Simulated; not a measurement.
# Yb3Cd3As: one candidate of a structure search, part 2 of 2

The task: take a trial cell of Yb3Cd3As to zero force and stress.

DFT PBE, scalar-relativistic, plane waves, PAW. The steps go on from the part before.

## 4. Spin check on a coarse mesh

File input.yaml:

```yaml
crystal:
  lattice:
    - [6.1464158687, 0.0, 0.0]
    - [0.0, 6.1464158687, 0.0]
    - [0.0, 0.0, 6.1464158687]
  atoms:
    - { symbol: Yb, position: [0.5, 0.0, 0.0], spin: 1.0 }
    - { symbol: Yb, position: [0.0, 0.5, 0.0], spin: 1.0 }
    - { symbol: Yb, position: [0.0, 0.0, 0.5], spin: 1.0 }
    - { symbol: Cd, position: [0.0, 0.5, 0.5] }
    - { symbol: Cd, position: [0.5, 0.0, 0.5] }
    - { symbol: Cd, position: [0.5, 0.5, 0.0] }
    - { symbol: As, position: [0.0, 0.0, 0.0] }
basis:
  ecutwfc: 420
kpoints:
  mp_grid: { grid: [4, 4, 4] }
hamiltonian:
  xc: pbe
scf:
  occupations: { method: gaussian, width: 0.1 }
  lower_state_search: "off"
output:
  forces: true
  stress: true
  eigenvalues: true
  populations: true
magnetization:
  spin_polarized: true
```

On the command line:

```bash
$ dft run input.yaml --threads 1 --pin off --max-ram 2048MiB --backend cpu --events-out ev --progress --plain --runs-dir out
```

Log, shortened:

```text
[...]
SCF converged after 24 iterations
Magnetization: 0.0001 μB (73.5001 up, 73.4999 down)
Absolute magnetization: 0.0002 μB (∫|ρ↑−ρ↓|, with the PAW one-centre terms)
Spin contamination: 0.0000 ħ² per cell (⟨S²⟩ above its minimum at these occupations)
[...]
Free energy (F): -71005.350478 eV
[...]
E sigma→0 (E₀):  -71005.332336 eV
Entropy (-TS):   -0.036285 eV (-5.184 meV/atom)
Fermi energy:    9.244436 eV
[...]
--- Forces (eV/Å), atoms counted from 1 ---
  atom   1  Yb    -0.00000000    -0.00000000     0.00000000
  atom   2  Yb     0.00000000     0.00000000     0.00000000
  atom   3  Yb     0.00000000     0.00000000    -0.00000000
  atom   4  Cd     0.00000000    -0.00000000     0.00000000
  atom   5  Cd     0.00000000    -0.00000000     0.00000000
  atom   6  Cd     0.00000000     0.00000000     0.00000000
  atom   7  As    -0.00000000     0.00000000     0.00000000
[...]
--- Stress (GPa, compression-positive) ---
        0.077768      -0.000000       0.000000
        0.000000       0.077768       0.000000
        0.000000      -0.000000       0.077768
  P = ⅓ Tr σ = 0.0778 GPa (0.778 kbar)
--- Band table (eV; the first three rows and the last of 20) ---
[...]
--- Löwdin populations: 7 sites ---
  site symbol       q [e]    m [muB]
     0     Yb     24.5018     0.0000
     1     Yb     24.5018     0.0000
     2     Yb     24.5018     0.0000
     3     Cd     19.1347     0.0000
     4     Cd     19.1347     0.0000
     5     Cd     19.1347     0.0000
     6     As     15.4066     0.0000
  spilling = 0.004652 (of n_electrons = 147.000000)
```

Run time: 77 s. Hardware: 1 thread of Arm Neoverse V1, shared host; peak memory 0.75 GiB.

By site:

| atom | Löwdin electrons |
| --- | --- |
| Yb1 | 24.50 |
| Yb2 | 24.50 |
| Yb3 | 24.50 |
| Cd4 | 19.13 |
| Cd5 | 19.13 |
| Cd6 | 19.13 |
| As7 | 15.41 |

The Löwdin counts miss 0.68 of the 147 electrons, which the atomic orbitals do not span, so they are no charges.

The same cell is solved with trial moments on Yb. The largest site moment that stays is 0.00 μB and the cell's total 0.00 μB. The workflow keeps spin only above 0.25 μB on a site, so the next run goes without spin.

## 5. Final relaxation

The end of the coarse run is made exact in the group found at a tolerance of 0.06 Å and reduced to its primitive cell.

File input.yaml:

```yaml
crystal:
  lattice:
    - [6.1464158687, 0.0, 0.0]
    - [0.0, 6.1464158687, 0.0]
    - [0.0, 0.0, 6.1464158687]
  atoms:
    - { symbol: Yb, position: [0.5, 0.0, 0.0] }
    - { symbol: Yb, position: [0.0, 0.5, 0.0] }
    - { symbol: Yb, position: [0.0, 0.0, 0.5] }
    - { symbol: Cd, position: [0.0, 0.5, 0.5] }
    - { symbol: Cd, position: [0.5, 0.0, 0.5] }
    - { symbol: Cd, position: [0.5, 0.5, 0.0] }
    - { symbol: As, position: [0.0, 0.0, 0.0] }
basis:
  ecutwfc: 420
kpoints:
  mp_grid: { grid: [6, 6, 6] }
hamiltonian:
  xc: pbe
scf:
  occupations: { method: gaussian, width: 0.1 }
output:
  forces: true
  stress: true
  eigenvalues: true
  write_density: true
  write_potential: true
  elf: true
  volumetric_format: npy
relax:
  adjacent_minimum: "off"
  f_tol: 0.01
  max_steps: 80
  cell: { stress_tol: 0.05 }
```

On the command line:

```bash
$ dft run input.yaml --threads 1 --pin off --max-ram 2048MiB --backend cpu --events-out ev --progress --plain --runs-dir out
```

Log, shortened:

```text
Warning: RAYON_NUM_THREADS=1 ignored (pool sized by the plan → 1); use --threads N
[...]
Pseudopotentials: kind: paw
Pseudopotential: Yb, paw, valence charge 24, recommended cutoff 420 eV (normal), Yb.paw
Pseudopotential: Cd, paw, valence charge 20, recommended cutoff 420 eV (normal), Cd.paw
Pseudopotential: As, paw, valence charge 15, recommended cutoff 420 eV (normal), As.paw
Functional definition: PBE
[...]
Crystal: 7 atoms, lattice volume = 232.202 Å³
Basis set: ecut = 420 eV, 4553 PW (Γ), exchange–correlation on 90×90×90 points (8 copies of the dense FFT grid, shifted against one another)
Bands: 89, of which v1, the nominal top of the filled ones, is band 74 counted from 1 (73 counted from 0)
Symmetry: 48 space group operations
Space group: Pm-3m (ITA 221), of the structure as read, at distance tolerance 6.1e-5 Å
k-points: 20 of 216
[...]
        0.033396      -0.000000       0.000000
       -0.000000       0.033396       0.000000
       -0.000000      -0.000000       0.033396
  P = ⅓ Tr σ = 0.0334 GPa (0.334 kbar)
--- Band table (eV; the first three rows and the last of 20) ---
[...]
--- Relaxed structure (1 steps of the walk, 1 accepted, 1 SCFs on fresh bases) ---
  F+E_penalty+E_count = -71005.32619188 eV   max|allowed force component| = 4.577e-28 eV/Å   (the final SCF, on the basis selected at the relaxed cell)
  cell:  # Å, volume = 232.2019 Å³
    - [6.1464158687, 0.0, 0.0]
    - [0.0, 6.1464158687, 0.0]
    - [0.0, 0.0, 6.1464158687]
  atoms:
    - { symbol: Yb, position: [0.49999999999999994, 0.0, 0.0] }
    - { symbol: Yb, position: [0.0, 0.49999999999999994, 0.0] }
    - { symbol: Yb, position: [0.0, 0.0, 0.49999999999999994] }
    - { symbol: Cd, position: [0.0, 0.49999999999999994, 0.49999999999999994] }
    - { symbol: Cd, position: [0.49999999999999994, 0.0, 0.49999999999999994] }
    - { symbol: Cd, position: [0.49999999999999994, 0.49999999999999994, 0.0] }
    - { symbol: As, position: [0.0, 0.0, 0.0] }
```

Wall time 1.7 min (1 thread of Arm Neoverse V1, shared host); peak memory 0.69 GiB.

Step by step:

| step | E - E(step 1) (eV/cell) | largest force component (eV/Å) | pressure (GPa) | volume (Å³) |
| --- | --- | --- | --- | --- |
| 1 | 0.0000 | 0.0000 | 0.03 | 232.20 |
| 2 | 0.0000 | 0.0000 | 0.03 | 232.20 |

Step 1 is the start. Step 2 repeats the geometry before it on a plane-wave basis chosen anew for that cell, so its energy need not be comparable with the rows above.

|  | before | after | change |
| --- | --- | --- | --- |
| a (Å) | 6.146 | 6.146 | 0.0 % |
| b (Å) | 6.146 | 6.146 | 0.0 % |
| c (Å) | 6.146 | 6.146 | 0.0 % |
| volume (Å³/atom) | 33.17 | 33.17 | 0.0 % |
| shortest distance (Å) | 3.073 | 3.073 | 0.0 % |
| space group (0.01 Å) | Pm-3m | Pm-3m | same |

The run keeps the 48 symmetry operations of the start, so it could not have lowered the symmetry.

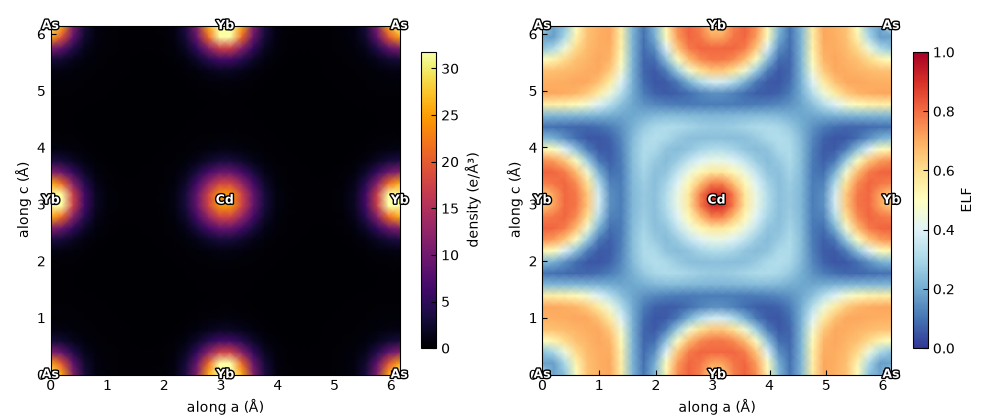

Density (left) and ELF (right) in a lattice plane of the grid's cell (edges 6.15 and 6.15 Å, at 0.000 of the third edge), which holds Yb and Cd and As. Only atoms in the plane are labelled; the density scale stops at 31.77 e/Å³. Both are smooth fields of the valence electrons: close to the nuclei they are not physical.

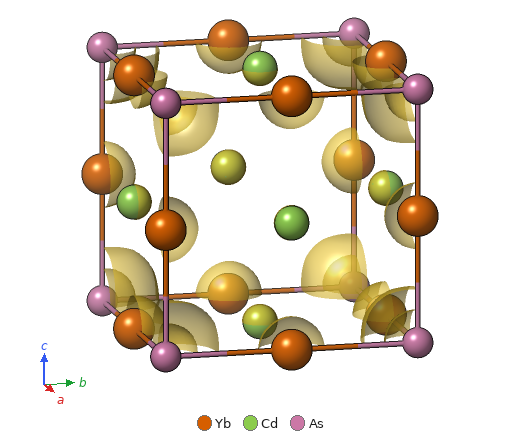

Surface of ELF = 0.65, drawn in one cell.

The highest ELF values outside the cores: 0.71 on the As–Yb line, 1.2 Å from As; 0.71 beside As, off the lines to its neighbours, 1.2 Å from As.

## 6. Outcome

What follows sums up all 2 parts. Changes of volume or cell count from the first structure of part 1.

| quantity | value |
| --- | --- |
| symmetry at the end (tolerance 0.05 Å) | space group Pm-3m (No. 221) |
| conventional cell | a = 6.146 Å, b = 6.146 Å, c = 6.146 Å, α = 90.00°, β = 90.00°, γ = 90.00° |
| volume | 33.17 Å³/atom |
| energy over the elements | -0.11 eV/atom |
| gap on the mesh | none (metal) |

In words: The space group Pm-3m (No. 221) is kept, and the volume per atom grows by 35.8 % from the first guess. It lies below the elements, which doesn't yet make it stable: competing phases were not computed in this session. No finished test with a distortion of lower symmetry is shown, so the end may be a saddle point. The runs treat Yb without spin-orbit coupling. Where the f shell of Ce or Yb is open, it has no Hubbard U here, which places its levels poorly. Other magnetic orders were not searched.
